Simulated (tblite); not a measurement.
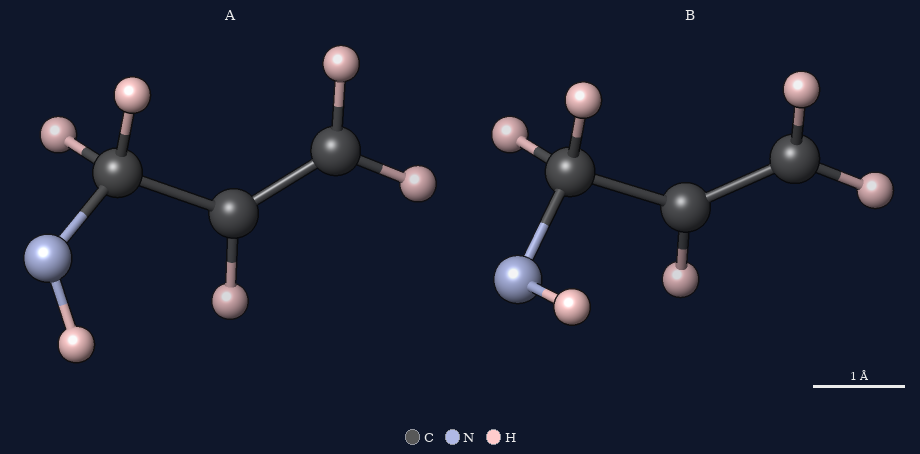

Two geometries of C$_{3}$H$_{6}$N (multiplicity 2), drawn at one scale. One is the start of a relaxation, the other its converged end. A ball-and-stick model, seen at a tilt.

The calculation used tblite, GFN2-xTB geometry optimisation, gas phase. 

Which geometry has the lower energy?

Structure A is the relaxed one. Over 75 geometry steps the energy falls by 19.2 kJ/mol. An H atom moves most after the best rigid fit: 0.91 Å. Largest moves by element: H 0.91 Å, N 0.35 Å, C 0.20 Å. Some distances before and after: C–N 1.453 → 1.394 Å, C–C 1.349 → 1.321 Å, C–C 1.475 → 1.499 Å, C–H 1.090 → 1.111 Å. Bond angles that change, for instance: C–C–N 107.7° → 118.4°, N–C–H 111.0° → 106.3°, H–C–H 119.6° → 116.3°. Among other motions, groups turn about C–N by about 80°.

The GFN2-xTB geometry optimisation behind this (10 atoms in its input) took 0.26 s on one thread of Arm Neoverse V1, with a peak memory of 0.18 GiB. The host was shared, so the time is rough.
